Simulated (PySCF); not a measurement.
**Single-point calculation, with input and output: C3N3Tl**

System: C3N3Tl (Tl(CN)3).
Method: RKS PBE0, Tl def2-SVP with ECP60, C def2-SVP, N def2-SVP; non-relativistic Hamiltonian with a scalar-relativistic core potential; density fitting (PySCF 2.14.0).

It belongs to a series of runs on one base structure; here: singlet excitations, Tamm-Dancoff PBE0.

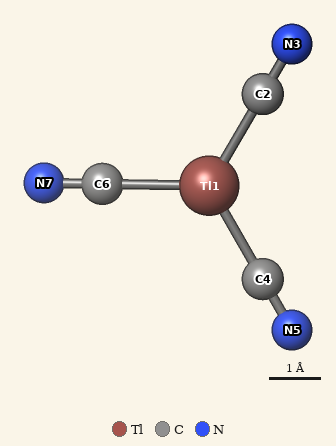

*The structure (ball-and-stick view, seen on its broad side; atoms are numbered from 1 in the order of the input). Sticks mark near contacts.*

Bond lengths as drawn: C–N 1.16 Å and C–Tl 2.13 Å.

**The input**
```python
mol = gto.M(atom='''
Tl     0.54310     0.00000    -0.00000
C     -0.52161     0.00000     1.84076
N     -1.10234     0.00000     2.84506
C     -0.52161    -0.00000    -1.84076
N     -1.10234    -0.00000    -2.84506
C      2.66923    -0.00000    -0.00000
N      3.82930    -0.00000    -0.00000''',
    basis={'Tl': 'def2-SVP', 'C': 'def2-SVP', 'N': 'def2-SVP'},
    ecp={'Tl': 'def2-SVP'},
    charge=0, spin=0)
mf = dft.RKS(mol, xc='PBE0')
mf.grids.atom_grid = (50, 194)  # f atoms: at least (60, 302), unpruned
mf = mf.density_fit()  # Tl def2-universal-JKFIT, C def2-universal-JKFIT, N def2-universal-JKFIT
mf.conv_tol = 1e-08; mf.max_cycle = 55
mf.kernel(dm0)
```

The script is an equivalent of the set-up of the self-consistent field. The run itself was carried out by a driver, which started from the orbitals of the step before it where there was one and computed the further properties.

Machine: 2 threads of Arm Neoverse V1, 24 GiB of memory available, shared host.

Command:
```bash
OMP_NUM_THREADS=2 python <driver script>
```

**The program's output**
```
init E= -450.418640126017
  HOMO = -0.381956469656252  LUMO = -0.141045385584867  gap/eV = 6.55552
cycle= 1 E= -450.418640132523  delta_E= -6.51e-09  |g|= 8.96e-05  |ddm|= 0.000371
  HOMO = -0.381950909135296  LUMO = -0.141051747797635  gap/eV = 6.55520
Extra cycle  E= -450.41864012267  delta_E= 9.85e-09  |g|= 0.000227  |ddm|= 0.000212
converged SCF energy = -450.41864012267
```

**Key numbers**

- outcome: converged
- total energy: −450.418640 hartree
- HOMO: −10.39 eV
- LUMO: −3.84 eV
- dipole moment: 0.01 D
- wall time: 32 s (CPU time 64 s)
- peak memory: 1.9 GiB
